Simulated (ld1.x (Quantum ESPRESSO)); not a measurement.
# Ga: generating and testing a PAW potential, part 2 of 2

Task: generate the file, and judge it by its errors in other configurations, its logarithmic derivatives, its ghosts and its cutoff.

ld1.x (Quantum ESPRESSO) 7.5; LDA (PW92), scalar-relativistic. Earlier steps stand in the parts before.

### Step 3. Transferability test

Ga.test.in reads:

```
 &input
   title='Ga', zed=31., rel=1, dft='PW', iswitch=2,
   config='[Ar] 3d10 4s2 4p1'
 /
 &test
   file_pseudo='Ga.UPF', nconf=10,
   configts(1)='3s2 3p6 3d10 4s2 4p1',
   configts(2)='3s2 3p6 3d10 4s2 4p0',
   configts(3)='3s2 3p6 3d10 4s1 4p0',
   configts(4)='3s2 3p6 3d10 4s0 4p0',
   configts(5)='3s2 3p6 3d9 4s2 4p1',
   configts(6)='3s2 3p6 3d10 4s0 4p3',
   configts(7)='3s2 3p6 3d9 4s2 4p2',
   configts(8)='3s1 3p6 3d10 4s2 4p1',
   configts(9)='3s2 3p6 3d10 4s2 4p1', lsdts(9)=1,
   configts(10)='3s2 3p6 3d10 4s1 4p0', lsdts(10)=1
 /
```

Command:

```
$ ld1.x < Ga.test.in > Ga.test.out
```

Ga.test.out, the pseudopotential blocks:

```text
     ---------------------- Testing the pseudopotential ----------------------

     Ga
     scalar relativistic calculation

     atomic number is 31.00   valence charge is 21.00
     dft =SLA  PW   NOGX NOGC   lsd =0 sic =0 latt =0  beta=0.20 tr2=1.0E-14
     mesh =1205 r(mesh) = 101.09016 xmin = -7.00 dx = 0.01250

     n l     nl             e AE (Ry)        e PS (Ry)    De AE-PS (Ry)
     1 0     3S   1( 2.00)      -10.83629      -10.83618       -0.00011
     2 1     3P   1( 6.00)       -7.25132       -7.25121       -0.00012
     3 2     3D   1(10.00)       -1.42640       -1.42632       -0.00007
     2 0     4S   1( 2.00)       -0.67400       -0.67398       -0.00002
     3 1     4P   1( 1.00)       -0.20088       -0.20087       -0.00001

     eps = 9.7E-15  iter =  9

     Etot =   -3882.243583 Ry,   -1941.121791 Ha,  -52820.614817 eV
     Etotps =  -612.453161 Ry,    -306.226581 Ha,   -8332.849761 eV

     Ekin =     573.180865 Ry,     286.590432 Ha,    7798.522950 eV
     Encl =   -1491.997624 Ry,    -745.998812 Ha,  -20299.661811 eV
     Ehrt =     451.574543 Ry,     225.787272 Ha,    6143.984658 eV
     Ecxc =    -145.210945 Ry,     -72.605473 Ha,   -1975.695558 eV
     (Ecc =      -6.093989 Ry,      -3.046995 Ha,     -82.912947 eV)

     ---------------------- End of pseudopotential test ----------------------

     ---------------------- Testing the pseudopotential ----------------------

     Ga
     scalar relativistic calculation

     atomic number is 31.00   valence charge is 21.00
     dft =SLA  PW   NOGX NOGC   lsd =0 sic =0 latt =0  beta=0.20 tr2=1.0E-14
     mesh =1205 r(mesh) = 101.09016 xmin = -7.00 dx = 0.01250

     n l     nl             e AE (Ry)        e PS (Ry)    De AE-PS (Ry)
     1 0     3S   1( 2.00)      -11.45142      -11.45102       -0.00040
     2 1     3P   1( 6.00)       -7.86666       -7.86692        0.00027
     3 2     3D   1(10.00)       -2.04010       -2.04007       -0.00003
     2 0     4S   1( 2.00)       -1.22402       -1.22394       -0.00007
     3 1     4P   1( 0.00)       -0.68347       -0.68334       -0.00013

     eps = 2.7E-16  iter = 12

     Etot =   -3881.811222 Ry,   -1940.905611 Ha,  -52814.732244 eV
     Etotps =  -612.020774 Ry,    -306.010387 Ha,   -8326.966831 eV
     dEtot_ae =       0.432361 Ry
     dEtot_ps =       0.432387 Ry,   Delta E=      -0.000026 Ry

     Ekin =     572.762992 Ry,     286.381496 Ha,    7792.837501 eV
     Encl =   -1479.021350 Ry,    -739.510675 Ha,  -20123.110605 eV
     Ehrt =     439.067829 Ry,     219.533915 Ha,    5973.822145 eV
     Ecxc =    -144.830245 Ry,     -72.415123 Ha,   -1970.515872 eV
     (Ecc =      -6.093989 Ry,      -3.046995 Ha,     -82.912947 eV)

     ---------------------- End of pseudopotential test ----------------------

     ---------------------- Testing the pseudopotential ----------------------

     Ga
     scalar relativistic calculation

     atomic number is 31.00   valence charge is 21.00
     dft =SLA  PW   NOGX NOGC   lsd =0 sic =0 latt =0  beta=0.20 tr2=1.0E-14
     mesh =1205 r(mesh) = 101.09016 xmin = -7.00 dx = 0.01250

     n l     nl             e AE (Ry)        e PS (Ry)    De AE-PS (Ry)
     1 0     3S   1( 2.00)      -12.34122      -12.34060       -0.00062
     2 1     3P   1( 6.00)       -8.75625       -8.75683        0.00058
     3 2     3D   1(10.00)       -2.92098       -2.92095       -0.00003
     2 0     4S   1( 1.00)       -1.94570       -1.94556       -0.00014
     3 1     4P   1( 0.00)       -1.32541       -1.32516       -0.00025

     eps = 1.4E-15  iter = 11

     Etot =   -3880.231156 Ry,   -1940.115578 Ha,  -52793.234354 eV
     Etotps =  -610.440625 Ry,    -305.220312 Ha,   -8305.467812 eV
     dEtot_ae =       2.012427 Ry
     dEtot_ps =       2.012536 Ry,   Delta E=      -0.000109 Ry

     Ekin =     571.122355 Ry,     285.561178 Ha,    7770.515504 eV
     Encl =   -1459.211987 Ry,    -729.605994 Ha,  -19853.590498 eV
     Ehrt =     421.885334 Ry,     210.942667 Ha,    5740.042384 eV
     Ecxc =    -144.236327 Ry,     -72.118163 Ha,   -1962.435202 eV
     (Ecc =      -6.093989 Ry,      -3.046995 Ha,     -82.912947 eV)

     ---------------------- End of pseudopotential test ----------------------

     ---------------------- Testing the pseudopotential ----------------------

     Ga
     scalar relativistic calculation

     atomic number is 31.00   valence charge is 21.00
     dft =SLA  PW   NOGX NOGC   lsd =0 sic =0 latt =0  beta=0.20 tr2=1.0E-14
     mesh =1205 r(mesh) = 101.09016 xmin = -7.00 dx = 0.01250

     n l     nl             e AE (Ry)        e PS (Ry)    De AE-PS (Ry)
     1 0     3S   1( 2.00)      -13.31819      -13.31722       -0.00097
     2 1     3P   1( 6.00)       -9.73257       -9.73353        0.00095
     3 2     3D   1(10.00)       -3.88444       -3.88434       -0.00010
     2 0     4S   1( 0.00)       -2.69761       -2.69735       -0.00026
     3 1     4P   1( 0.00)       -1.99689       -1.99658       -0.00031

     eps = 2.2E-15  iter = 11

     Etot =   -3877.908883 Ry,   -1938.954442 Ha,  -52761.638227 eV
     Etotps =  -608.118286 Ry,    -304.059143 Ha,   -8273.870779 eV
     dEtot_ae =       4.334699 Ry
     dEtot_ps =       4.334875 Ry,   Delta E=      -0.000176 Ry

     Ekin =     568.705999 Ry,     284.353000 Ha,    7737.639304 eV
     Encl =   -1437.068887 Ry,    -718.534443 Ha,  -19552.318267 eV
     Ehrt =     403.885132 Ry,     201.942566 Ha,    5495.137162 eV
     Ecxc =    -143.640531 Ry,     -71.820265 Ha,   -1954.328978 eV
     (Ecc =      -6.093989 Ry,      -3.046995 Ha,     -82.912947 eV)

     ---------------------- End of pseudopotential test ----------------------

     ---------------------- Testing the pseudopotential ----------------------

     Ga
     scalar relativistic calculation

     atomic number is 31.00   valence charge is 21.00
     dft =SLA  PW   NOGX NOGC   lsd =0 sic =0 latt =0  beta=0.20 tr2=1.0E-14
     mesh =1205 r(mesh) = 101.09016 xmin = -7.00 dx = 0.01250

     n l     nl             e AE (Ry)        e PS (Ry)    De AE-PS (Ry)
     1 0     3S   1( 2.00)      -12.21280      -12.20780       -0.00499
     2 1     3P   1( 6.00)       -8.61277       -8.60371       -0.00907  !
     3 2     3D   1( 9.00)       -2.73472       -2.72814       -0.00658  !
     2 0     4S   1( 2.00)       -1.44002       -1.43852       -0.00150
     3 1     4P   1( 1.00)       -0.83263       -0.83435        0.00172

     eps = 9.7E-15  iter = 15

     Etot =   -3880.187678 Ry,   -1940.093839 Ha,  -52792.642805 eV
     Etotps =  -610.399302 Ry,    -305.199651 Ha,   -8304.905586 eV
     dEtot_ae =       2.055905 Ry
     dEtot_ps =       2.053859 Ry,   Delta E=       0.002046 Ry

     Ekin =     571.526064 Ry,     285.763032 Ha,    7776.008242 eV
     Encl =   -1463.851181 Ry,    -731.925590 Ha,  -19916.709946 eV
     Ehrt =     425.775476 Ry,     212.887738 Ha,    5792.970466 eV
     Ecxc =    -143.849661 Ry,     -71.924831 Ha,   -1957.174348 eV
     (Ecc =      -6.093989 Ry,      -3.046995 Ha,     -82.912947 eV)

     ---------------------- End of pseudopotential test ----------------------

     ---------------------- Testing the pseudopotential ----------------------

     Ga
     scalar relativistic calculation

     atomic number is 31.00   valence charge is 21.00
     dft =SLA  PW   NOGX NOGC   lsd =0 sic =0 latt =0  beta=0.20 tr2=1.0E-14
     mesh =1205 r(mesh) = 101.09016 xmin = -7.00 dx = 0.01250

     n l     nl             e AE (Ry)        e PS (Ry)    De AE-PS (Ry)
     1 0     3S   1( 2.00)      -11.10440      -11.10283       -0.00157
     2 1     3P   1( 6.00)       -7.51899       -7.51533       -0.00366
     3 2     3D   1(10.00)       -1.68649       -1.68410       -0.00239
     2 0     4S   1( 0.00)       -0.82502       -0.82446       -0.00056
     3 1     4P   1( 3.00)       -0.30475       -0.30469       -0.00006

     eps = 7.9E-15  iter = 15

     Etot =   -3881.247913 Ry,   -1940.623956 Ha,  -52807.068037 eV
     Etotps =  -611.457803 Ry,    -305.728902 Ha,   -8319.307231 eV
     dEtot_ae =       0.995670 Ry
     dEtot_ps =       0.995358 Ry,   Delta E=       0.000312 Ry

     Ekin =     572.089471 Ry,     286.044735 Ha,    7783.673781 eV
     Encl =   -1485.017197 Ry,    -742.508599 Ha,  -20204.688269 eV
     Ehrt =     446.447197 Ry,     223.223598 Ha,    6074.223558 eV
     Ecxc =    -144.977274 Ry,     -72.488637 Ha,   -1972.516301 eV
     (Ecc =      -6.093989 Ry,      -3.046995 Ha,     -82.912947 eV)

     ---------------------- End of pseudopotential test ----------------------

     ---------------------- Testing the pseudopotential ----------------------

     Ga
     scalar relativistic calculation

     atomic number is 31.00   valence charge is 21.00
     dft =SLA  PW   NOGX NOGC   lsd =0 sic =0 latt =0  beta=0.20 tr2=1.0E-14
     mesh =1205 r(mesh) = 101.09016 xmin = -7.00 dx = 0.01250

     n l     nl             e AE (Ry)        e PS (Ry)    De AE-PS (Ry)
     1 0     3S   1( 2.00)      -11.55703      -11.54881       -0.00821  !
     2 1     3P   1( 6.00)       -7.95705       -7.94289       -0.01416  !
     3 2     3D   1( 9.00)       -2.08087       -2.07032       -0.01055  !
     2 0     4S   1( 2.00)       -0.84925       -0.84655       -0.00269
     3 1     4P   1( 2.00)       -0.29633       -0.29682        0.00049

     eps = 7.9E-15  iter = 18

     Etot =   -3880.743164 Ry,   -1940.371582 Ha,  -52800.200575 eV
     Etotps =  -610.955985 Ry,    -305.477993 Ha,   -8312.479645 eV
     dEtot_ae =       1.500419 Ry
     dEtot_ps =       1.497176 Ry,   Delta E=       0.003243 Ry

     Ekin =     572.087076 Ry,     286.043538 Ha,    7783.641197 eV
     Encl =   -1477.832614 Ry,    -738.916307 Ha,  -20106.937031 eV
     Ehrt =     439.097161 Ry,     219.548580 Ha,    5974.221219 eV
     Ecxc =    -144.307608 Ry,     -72.153804 Ha,   -1963.405030 eV
     (Ecc =      -6.093989 Ry,      -3.046995 Ha,     -82.912947 eV)

     ---------------------- End of pseudopotential test ----------------------

     ---------------------- Testing the pseudopotential ----------------------

     Ga
     scalar relativistic calculation

     atomic number is 31.00   valence charge is 21.00
     dft =SLA  PW   NOGX NOGC   lsd =0 sic =0 latt =0  beta=0.20 tr2=1.0E-14
     mesh =1205 r(mesh) = 101.09016 xmin = -7.00 dx = 0.01250

     n l     nl             e AE (Ry)        e PS (Ry)    De AE-PS (Ry)
     1 0     3S   1( 1.00)      -12.29766      -12.29367       -0.00399
     2 1     3P   1( 6.00)       -8.69590       -8.69203       -0.00387
     3 2     3D   1(10.00)       -2.80011       -2.79601       -0.00410
     2 0     4S   1( 2.00)       -1.44698       -1.44582       -0.00116
     3 1     4P   1( 1.00)       -0.83567       -0.83631        0.00064

     eps = 5.6E-15  iter = 14

     Etot =   -3870.702392 Ry,   -1935.351196 Ha,  -52663.588923 eV
     Etotps =  -600.910551 Ry,    -300.455276 Ha,   -8175.804557 eV
     dEtot_ae =      11.541190 Ry
     dEtot_ps =      11.542610 Ry,   Delta E=      -0.001419 Ry

     Ekin =     559.884562 Ry,     279.942281 Ha,    7617.617528 eV
     Encl =   -1441.762023 Ry,    -720.881011 Ha,  -19616.171635 eV
     Ehrt =     424.383980 Ry,     212.191990 Ha,    5774.038193 eV
     Ecxc =    -143.417070 Ry,     -71.708535 Ha,   -1951.288644 eV
     (Ecc =      -6.093989 Ry,      -3.046995 Ha,     -82.912947 eV)

     ---------------------- End of pseudopotential test ----------------------

     ---------------------- Testing the pseudopotential ----------------------

     Ga
     scalar relativistic calculation

     atomic number is 31.00   valence charge is 21.00
     dft =SLA  PW   NOGX NOGC   lsd =1 sic =0 latt =0  beta=0.20 tr2=1.0E-14
     mesh =1205 r(mesh) = 101.09016 xmin = -7.00 dx = 0.01250

     n l     nl             e AE (Ry)        e PS (Ry)    De AE-PS (Ry)
     1 0     3S   1( 1.00)      -10.83204      -10.83197       -0.00007
     2 1     3P   1( 3.00)       -7.24731       -7.24722       -0.00009
     3 2     3D   1( 5.00)       -1.42402       -1.42398       -0.00004
     2 0     4S   1( 1.00)       -0.69006       -0.69004       -0.00002
     3 1     4P   1( 1.00)       -0.21751       -0.21750       -0.00001
     1 0     3S   2( 1.00)      -10.83081      -10.83071       -0.00010
     2 1     3P   2( 3.00)       -7.24563       -7.24556       -0.00007
     3 2     3D   2( 5.00)       -1.41909       -1.41904       -0.00005
     2 0     4S   2( 1.00)       -0.64794       -0.64792       -0.00002
     3 1     4P   2( 0.00)       -0.17458       -0.17457       -0.00001

     eps = 3.9E-15  iter = 10

     Etot =   -3882.254219 Ry,   -1941.127110 Ha,  -52820.759536 eV
     Etotps =  -612.463795 Ry,    -306.231898 Ha,   -8332.994448 eV
     dEtot_ae =      -0.010637 Ry
     dEtot_ps =      -0.010634 Ry,   Delta E=      -0.000002 Ry

     Ekin =     573.195923 Ry,     286.597962 Ha,    7798.727830 eV
     Encl =   -1492.104738 Ry,    -746.052369 Ha,  -20301.119170 eV
     Ehrt =     451.671604 Ry,     225.835802 Ha,    6145.305236 eV
     Ecxc =    -145.226585 Ry,     -72.613292 Ha,   -1975.908344 eV
     (Ecc =      -6.093989 Ry,      -3.046995 Ha,     -82.912947 eV)

     ---------------------- End of pseudopotential test ----------------------

     ---------------------- Testing the pseudopotential ----------------------

     Ga
     scalar relativistic calculation

     atomic number is 31.00   valence charge is 21.00
     dft =SLA  PW   NOGX NOGC   lsd =1 sic =0 latt =0  beta=0.20 tr2=1.0E-14
     mesh =1205 r(mesh) = 101.09016 xmin = -7.00 dx = 0.01250

     n l     nl             e AE (Ry)        e PS (Ry)    De AE-PS (Ry)
     1 0     3S   1( 1.00)      -12.34018      -12.33958       -0.00060
     2 1     3P   1( 3.00)       -8.75611       -8.75669        0.00058
     3 2     3D   1( 5.00)       -2.92573       -2.92570       -0.00003
     2 0     4S   1( 1.00)       -1.98588       -1.98574       -0.00014
     3 1     4P   1( 0.00)       -1.36218       -1.36190       -0.00028
     1 0     3S   2( 1.00)      -12.33485      -12.33419       -0.00066
     2 1     3P   2( 3.00)       -8.74902       -8.74961        0.00059
     3 2     3D   2( 5.00)       -2.90838       -2.90834       -0.00004
     2 0     4S   2( 0.00)       -1.88767       -1.88753       -0.00015
     3 1     4P   2( 0.00)       -1.27027       -1.27004       -0.00022

     eps = 4.4E-15  iter = 10

     Etot =   -3880.255226 Ry,   -1940.127613 Ha,  -52793.561837 eV
     Etotps =  -610.464704 Ry,    -305.232352 Ha,   -8305.795423 eV
     dEtot_ae =       1.988357 Ry
     dEtot_ps =       1.988457 Ry,   Delta E=      -0.000100 Ry

     Ekin =     571.154408 Ry,     285.577204 Ha,    7770.951607 eV
     Encl =   -1459.302964 Ry,    -729.651482 Ha,  -19854.828302 eV
     Ehrt =     421.950333 Ry,     210.975166 Ha,    5740.926742 eV
     Ecxc =    -144.266481 Ry,     -72.133241 Ha,   -1962.845470 eV
     (Ecc =      -6.093989 Ry,      -3.046995 Ha,     -82.912947 eV)

     ---------------------- End of pseudopotential test ----------------------
```

Excitation and ionisation energies from 3s2 3p6 3d10 4s2 4p1, with the error of the potential. Spin-polarised rows fill open shells by Hund's rule and count from the unpolarised reference.

```tsv
valence configuration	charge	ΔE all-electron (eV)	error AE − PS (meV)
3s2 3p6 3d10 4s2 4p0	+1	5.883	-0.4
3s2 3p6 3d10 4s1 4p0	+2	27.380	-1.5
3s2 3p6 3d10 4s0 4p0	+3	58.977	-2.4
3s2 3p6 3d9 4s2 4p1	+1	27.972	+28
3s2 3p6 3d10 4s0 4p3	0	13.547	+4.2
3s2 3p6 3d9 4s2 4p2	0	20.414	+44
3s1 3p6 3d10 4s2 4p1	+1	157.026	-19
3s2 3p6 3d10 4s2 4p1 (spin-polarised)	0	-0.145	0.0
3s2 3p6 3d10 4s1 4p0 (spin-polarised)	+2	27.053	-1.4
```

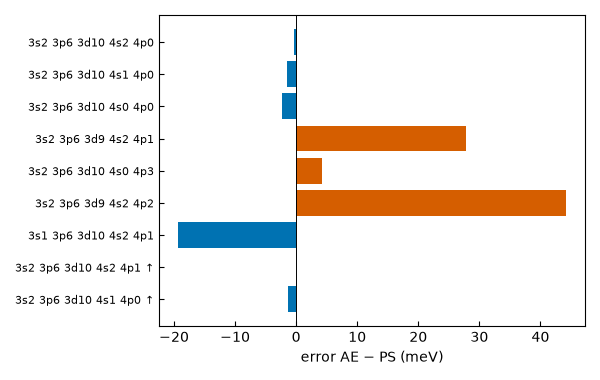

Error of the potential in each test configuration; ↑ marks spin-polarised tests.

### Step 4. Logarithmic derivatives

Taken from the files of the generation run. The phase is arctan(r·u′/u) with u = r·R, unwrapped, with energies in Ry. A pole is an energy at which the radial function vanishes at the test radius. The pseudo phase is shifted by a multiple of π to meet the all-electron one at the reference energy. Levels narrower than the energy grid can be missing from the poles. Left out: p, where the overlap operator is not positive , so their phases aren't trusted. The last column is the largest difference on the grid between −1 and +1 Ry.

```tsv
channel	radius (bohr)	reference (Ry)	poles AE	poles PS	window around the reference with phases within 0.05 rad (Ry)	largest difference near zero (rad)
s	1.25	-0.67	-10.03	-10.03	the whole range	0.000
d	1.25	-1.43	0.07	0.08	the whole range	0.000
```

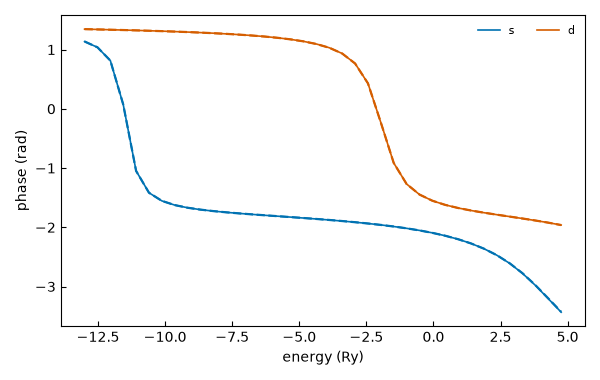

All-electron (solid) and pseudo (dashed) phases against energy.

### Step 5. Plane-wave convergence, by spherical Bessel functions

A separate test, outside the generator: the pseudo-atom's Hamiltonian at the reference potential is diagonalised in spherical Bessel functions j_l(qr) that vanish at 20 bohr, with q² up to the cutoff.

No cutoffs are read. The overlap operator is not positive in p (lowest eigenvalue -0.122), so the test is not defined there. The ghost test is not conclusive.

### Step 6. Outcome

What follows sums up all 2 parts.

```
                                                quantity                             value
                                                 cutoffs                    not determined
                                            bound ghosts                    not determined
         largest test error (AE − PS), unpolarised tests  +44 meV, for 3s2 3p6 3d9 4s2 4p2
largest phase difference near zero energy, channels read                         0.000 rad
         lowest eigenvalue of the overlap (Bessel basis)                        -0.122 (p)
```

What this shows: The overlap operator is not positive definite in p, so a plane-wave run would break down once the basis is large enough. The worst unpolarised test, 3s2 3p6 3d9 4s2 4p2, is off by 44 meV on 20.4 eV; by total energies transferability rates as fair. No cutoffs are read. Ghosts could not be judged. Near zero energy the phases of the channels with partial waves that could be evaluated agree within 0.001 rad. These are tests on the free atom; a crystal test is still owed.

The run behind this took 2.4 s (wall time) on one thread of Arm Neoverse V1. The machine was shared with other jobs, which can slow a run.
